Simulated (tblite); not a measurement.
**Run report: GeBSiH6SO3, geometry relaxation (part 1 of 2)**

- system: GeBSiH6SO3, multiplicity 2, SMILES OB(O)[O][GeH][S][SiH3]
- method: GFN2-xTB geometry optimisation, gas phase (tblite 0.8.0)

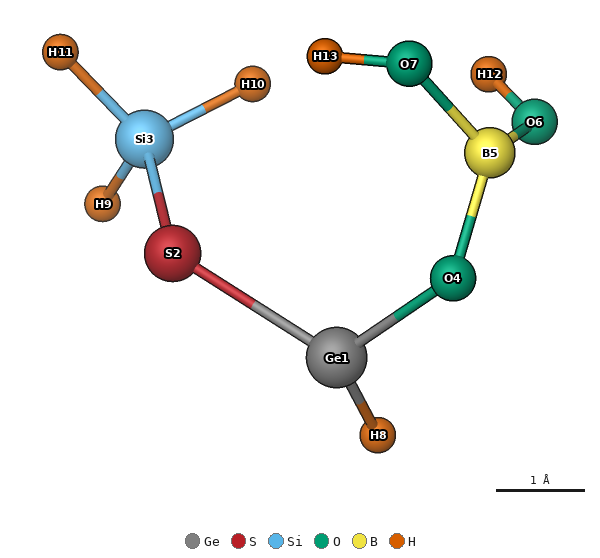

Figure 1. The input geometry (ball-and-stick view, seen at a tilt; atoms are numbered from 1 in the order of the input). Sticks mark near contacts.

## Input
```
{"job": {"kind": "relax", "xc": "GFN2-xTB", "basis": "xTB"}, "charge": 0, "multiplicity": 2}
Ge     1.784939    -1.534627    -0.211648
S      1.943033     0.674758     0.175076
Si     0.313601     1.992174     0.615127
O      1.427663    -2.011433    -1.972759
B      0.457819    -1.329151    -2.896866
O     -0.974483    -1.294086    -2.450662
O      0.994398    -0.059526    -3.528631
H      1.079428    -2.332050     0.843650
H      0.052470     1.980263     1.991247
H     -0.830182     1.558383    -0.107480
H      0.647106     3.313985     0.219867
H     -1.436990    -0.464017    -2.104457
H      1.355343     0.712985    -3.061427
```

The first line tells a small driver script what to run in tblite; the rest is the geometry in Å.

Run as:
```bash
OMP_NUM_THREADS=1 python <driver script> task.json out
```

## Output
```
step      E/eV     max force
  0    -638.89269    4.920
  1    -639.69086    3.711
  2    -640.58326    1.390
  3    -640.71098    1.117
  4    -640.80205    0.747
  5    -640.87901    0.753
  6    -640.95612    1.100
  7    -641.08315    1.392
  8    -641.19960    1.349
  9    -641.30887    0.874
 10    -641.36369    0.870
 11    -641.42795    0.968
 12    -641.50480    0.799
 13    -641.58668    0.559
 14    -641.60046    1.008
 15    -641.63210    0.615
 16    -641.67595    0.477
 17    -641.68779    0.272
 18    -641.69408    0.189
 19    -641.70631    0.239
 20    -641.71467    0.289
 21    -641.72742    0.283
 22    -641.73623    0.229
 23    -641.74335    0.238
 24    -641.74940    0.291
 25    -641.75636    0.328
 26    -641.76593    0.353
 27    -641.77923    0.378
 28    -641.79647    0.533
 29    -641.81760    0.648
 30    -641.83943    0.506
 31    -641.85214    0.463
 32    -641.86304    0.277
 33    -641.87280    0.314
 34    -641.88362    0.265
 35    -641.89215    0.263
 36    -641.89920    0.203
 37    -641.90403    0.176
 38    -641.90896    0.171
 39    -641.91271    0.185
 40    -641.91944    0.176
 41    -641.92527    0.238
 42    -641.93081    0.244
 43    -641.93578    0.223
 44    -641.94019    0.173
 45    -641.94347    0.147
 46    -641.94520    0.092
 47    -641.94628    0.087
 48    -641.94750    0.099
 49    -641.94902    0.106
 50    -641.95050    0.107
 51    -641.95148    0.082
 52    -641.95195    0.050
 53    -641.95224    0.052
 54    -641.95257    0.045
 55    -641.95300    0.064
 56    -641.95345    0.073
 57    -641.95386    0.054
 58    -641.95419    0.043
 59    -641.95444    0.047
 60    -641.95464    0.043
 61    -641.95480    0.029
 62    -641.95495    0.034
 63    -641.95516    0.044
 64    -641.95550    0.074
 65    -641.95605    0.097
 66    -641.95678    0.100
 67    -641.95760    0.080
 68    -641.95854    0.092
 69    -641.95977    0.102
 70    -641.96150    0.118
 71    -641.96366    0.162
 72    -641.96593    0.132
 73    -641.96754    0.213
 74    -641.96936    0.180
 75    -641.97188    0.156
 76    -641.97679    0.253
 77    -641.97978    0.214
 78    -641.98277    0.119
 79    -641.98438    0.136
 80    -641.98459    0.140
 81    -641.98539    0.048
 82    -641.98592    0.075
 83    -641.98654    0.083
 84    -641.98710    0.049
 85    -641.98724    0.030
 86    -641.98738    0.046
 87    -641.98756    0.050
 88    -641.98797    0.060
 89    -641.98845    0.081
 90    -641.98928    0.095
 91    -641.99033    0.094
 92    -641.99140    0.097
 93    -641.99215    0.082
 94    -641.99266    0.061
 95    -641.99317    0.076
 96    -641.99398    0.075
 97    -641.99581    0.094
 98    -641.99874    0.144
 99    -642.00199    0.198
100    -642.00451    0.164
101    -642.00614    0.125
102    -642.00795    0.096
103    -642.01009    0.112
104    -642.01267    0.138
105    -642.01764    0.190
106    -642.02085    0.181
107    -642.02472    0.196
108    -642.02778    0.150
109    -642.03030    0.061
110    -642.03117    0.060
111    -642.03189    0.048
112    -642.03237    0.045
113    -642.03284    0.041
114    -642.03317    0.047
115    -642.03346    0.040
116    -642.03365    0.033
117    -642.03379    0.022
118    -642.03388    0.018
119    -642.03394    0.018
120    -642.03399    0.019
121    -642.03407    0.026
122    -642.03421    0.037
123    -642.03448    0.055
124    -642.03498    0.081
125    -642.03577    0.099
126    -642.03678    0.081
127    -642.03778    0.073
128    -642.03852    0.058
129    -642.03921    0.076
130    -642.03992    0.083
131    -642.04058    0.064
132    -642.04078    0.100
133    -642.04166    0.074
134    -642.04227    0.077
135    -642.04364    0.080
136    -642.04478    0.073
137    -642.04568    0.080
138    -642.04646    0.066
139    -642.04700    0.046
140    -642.04735    0.043
141    -642.04757    0.034
142    -642.04774    0.032
143    -642.04786    0.036
144    -642.04801    0.033
145    -642.04819    0.039
146    -642.04846    0.042
147    -642.04869    0.041
148    -642.04899    0.045
149    -642.04932    0.060
150    -642.04963    0.054
151    -642.04989    0.054
152    -642.05025    0.044
153    -642.05064    0.050
154    -642.05099    0.045
155    -642.05160    0.048
156    -642.05236    0.054
157    -642.05117    0.177
158    -642.05352    0.069
159    -642.05412    0.064
160    -642.05499    0.144
161    -642.05619    0.070
162    -642.05706    0.072
163    -642.05797    0.128
164    -642.05920    0.061
165    -642.05985    0.083
166    -642.06053    0.086
167    -642.06144    0.078
168    -642.06190    0.065
169    -642.06309    0.057
170    -642.06339    0.071
171    -642.06401    0.061
172    -642.06446    0.065
173    -642.06479    0.060
174    -642.06508    0.074
175    -642.06552    0.072
176    -642.06621    0.077
177    -642.06705    0.072
178    -642.06803    0.069
179    -642.06906    0.070
180    -642.07014    0.087
181    -642.07137    0.097
182    -642.07255    0.101
183    -642.07331    0.094
184    -642.07394    0.082
185    -642.07479    0.106
186    -642.07614    0.112
187    -642.07743    0.114
188    -642.07862    0.102
189    -642.07947    0.095
190    -642.08080    0.081
191    -642.08247    0.079
192    -642.08437    0.092
193    -642.08584    0.117
194    -642.08757    0.127
195    -642.08899    0.138
196    -642.09059    0.091
197    -642.09155    0.096
198    -642.09240    0.091
199    -642.09350    0.079
200    -642.09451    0.087
201    -642.09451    0.087
202    -642.10128    0.102
203    -642.10608    0.206
204    -642.11086    0.210
205    -642.11839    0.191
206    -642.12336    0.168
207    -642.12978    0.187
208    -642.13961    0.156
209    -642.14264    0.283
210    -642.14856    0.251
211    -642.15767    0.249
212    -642.16333    0.373
213    -642.16991    0.371
214    -642.17231    0.513
215    -642.17172    0.295
216    -642.18246    0.208
217    -642.18412    0.572
218    -642.18806    0.405
219    -642.19484    0.187
220    -642.19735    0.155
221    -642.20265    0.345
222    -642.20251    0.531
223    -642.20869    0.324
224    -642.21539    0.137
225    -642.21834    0.368
226    -642.22437    0.167
227    -642.22723    0.214
228    -642.22178    0.442
229    -642.23393    0.187
230    -642.23213    0.176
231    -642.23860    0.102
232    -642.23841    0.204
233    -642.24179    0.077
234    -642.24284    0.213
235    -642.24587    0.074
236    -642.24905    0.085
237    -642.25025    0.121
238    -642.25263    0.136
239    -642.25535    0.133
240    -642.25756    0.107
241    -642.25766    0.177
242    -642.25990    0.235
243    -642.26144    0.170
244    -642.26269    0.112
245    -642.26462    0.127
246    -642.26569    0.159
247    -642.26730    0.284
248    -642.26930    0.230
249    -642.26864    0.399
250    -642.27409    0.129
251    -642.27194    0.303
252    -642.27670    0.107
253    -642.27709    0.176
254    -642.27826    0.193
255    -642.28056    0.229
256    -642.28254    0.168
257    -642.28544    0.188
258    -642.28807    0.154
259    -642.28912    0.437
260    -642.29049    0.194
261    -642.28899    0.254
262    -642.29393    0.177
263    -642.29503    0.249
264    -642.29671    0.105
265    -642.29798    0.073
266    -642.29995    0.102
267    -642.30178    0.097
268    -642.30213    0.145
269    -642.30370    0.079
270    -642.30509    0.087
271    -642.30445    0.212
272    -642.30739    0.120
273    -642.30836    0.084
274    -642.30957    0.068
275    -642.31027    0.063
276    -642.31122    0.067
277    -642.31192    0.089
278    -642.31272    0.111
279    -642.31370    0.061
280    -642.31423    0.057
281    -642.31467    0.070
282    -642.31467    0.070
283    -642.31589    0.012
284    -642.31595    0.010
285    -642.31596    0.002
```

## Trajectory as extended XYZ (Å, eV, eV/Å), 17 of the 27 frames kept, from step=0 to step=285
```
13
Properties=species:S:1:pos:R:3:forces:R:3 step=0 energy=-638.89269
Ge    1.7849   -1.5346   -0.2116    1.5200   0.1620  -1.8700
S     1.9430    0.6748    0.1751    0.3500   0.2940  -0.0810
Si    0.3136    1.9922    0.6151    0.0130  -0.2190  -0.5010
O     1.4277   -2.0114   -1.9728   -2.4400   1.2310  -1.5390
B     0.4578   -1.3292   -2.8969    0.5460   3.4690   3.4460
O    -0.9745   -1.2941   -2.4507    1.8280   0.4540  -0.1280
O     0.9944   -0.0595   -3.5286   -1.3180  -2.1620   0.5130
H     1.0794   -2.3320    0.8437   -1.2440  -0.7730   0.8960
H     0.0525    1.9803    1.9912   -0.1800  -0.1500   1.4060
H    -0.8302    1.5584   -0.1075   -0.7100  -0.3620  -0.5000
H     0.6471    3.3140    0.2199    0.4280   0.7010  -0.3470
H    -1.4370   -0.4640   -2.1045    1.3980  -1.4410  -1.3330
H     1.3553    0.7130   -3.0614   -0.1920  -1.2030   0.0350
13
Properties=species:S:1:pos:R:3:forces:R:3 step=22 energy=-641.73623
Ge    2.0280   -1.4704   -0.1567    0.0740  -0.0800   0.1630
S     2.1572    0.8577    0.1147    0.0970   0.0350   0.0450
Si    0.3149    1.8714    0.5637    0.0100   0.0160  -0.0020
O     1.3074   -1.5960   -1.7390    0.0490   0.0920  -0.1370
B     0.3706   -0.8963   -2.4256   -0.1470   0.0410   0.1250
O    -0.9232   -1.2099   -2.1950   -0.1980  -0.0950  -0.0250
O     0.6608    0.1456   -3.2432    0.0690  -0.1270  -0.1770
H     0.8698   -2.4084    0.7194   -0.0110   0.0860   0.0520
H     0.1092    1.7742    2.0070   -0.0110  -0.0500  -0.0350
H    -0.8411    1.3794   -0.1787    0.1190  -0.0610  -0.0050
H     0.7133    3.2194    0.1660   -0.0850  -0.0350   0.0210
H    -1.5498   -0.7444   -2.7477   -0.0220   0.0680  -0.0220
H     1.5972    0.2854   -3.3737    0.0560   0.1090  -0.0020
13
Properties=species:S:1:pos:R:3:forces:R:3 step=33 energy=-641.87280
Ge    2.0258   -1.3347   -0.0101   -0.0180   0.0070  -0.1730
S     2.4483    0.9676    0.3245   -0.1210  -0.0120   0.0250
Si    0.4473    1.7366    0.5456   -0.0040  -0.1430   0.1040
O     1.1817   -1.2327   -1.5306   -0.0360  -0.0260   0.0110
B     0.2729   -0.8118   -2.4373   -0.0820   0.1630  -0.0030
O    -1.0309   -1.1262   -2.2588   -0.2030  -0.0960   0.0490
O     0.6363   -0.0179   -3.4814   -0.0860   0.0480   0.0120
H     0.7774   -2.1762    0.8394    0.0290   0.1010   0.1260
H     0.1350    1.5188    1.9572   -0.0370   0.0650   0.0080
H    -0.5222    1.0487   -0.2953    0.0560  -0.0340  -0.0630
H     0.5603    3.1434    0.1861    0.0760  -0.0050   0.0150
H    -1.6637   -0.7768   -2.8926    0.3100  -0.0460   0.0210
H     1.5458    0.2690   -3.4358    0.1150  -0.0220  -0.1320
13
Properties=species:S:1:pos:R:3:forces:R:3 step=55 energy=-641.95300
Ge    2.0481   -1.3039   -0.0544    0.0160   0.0300   0.0060
S     2.4916    0.9121    0.5001   -0.0220  -0.0190  -0.0020
Si    0.4667    1.6476    0.5941   -0.0140  -0.0110   0.0030
O     1.1197   -1.1366   -1.5196   -0.0080   0.0420  -0.0170
B     0.2206   -0.7597   -2.4531    0.0210  -0.0580   0.0160
O    -1.0810   -1.0990   -2.2938   -0.0640   0.0060  -0.0010
O     0.5735   -0.0332   -3.5480    0.0450   0.0180  -0.0200
H     0.8664   -1.8727    1.0237   -0.0020  -0.0010  -0.0230
H     0.0255    1.4672    1.9741   -0.0010  -0.0030   0.0320
H    -0.3989    0.9401   -0.3362    0.0060   0.0130  -0.0140
H     0.6215    3.0534    0.2429    0.0210   0.0140   0.0060
H    -1.6405   -0.8022   -3.0128    0.0160  -0.0170   0.0220
H     1.5010    0.1945   -3.6058   -0.0130  -0.0150  -0.0080
13
Properties=species:S:1:pos:R:3:forces:R:3 step=66 energy=-641.95678
Ge    2.0585   -1.2756   -0.0649   -0.0110  -0.0230   0.0320
S     2.4919    0.9148    0.5509    0.0260  -0.0140  -0.0060
Si    0.4659    1.6452    0.6176   -0.0320   0.0300   0.0400
O     1.1152   -1.0750   -1.5145   -0.0080   0.0080   0.0090
B     0.2118   -0.7591   -2.4634    0.0420  -0.0500  -0.0060
O    -1.0895   -1.0935   -2.2873   -0.0250   0.0150  -0.0030
O     0.5761   -0.0947   -3.5932   -0.0320   0.0690  -0.0640
H     0.8693   -1.8493    0.9845    0.0110  -0.0210   0.0090
H     0.0076    1.4508    1.9924   -0.0060  -0.0130  -0.0200
H    -0.3875    0.9732   -0.3489    0.0040  -0.0020   0.0080
H     0.6485    3.0531    0.2931    0.0010   0.0520   0.0070
H    -1.6531   -0.8337   -3.0173    0.0310  -0.0160   0.0170
H     1.4994    0.1515   -3.6380   -0.0030  -0.0360  -0.0230
```

The GFN2-xTB geometry optimisation behind this (13 atoms in its input) took 8.6 s (wall time) on one thread of Arm Neoverse V1. The host was shared with other jobs.
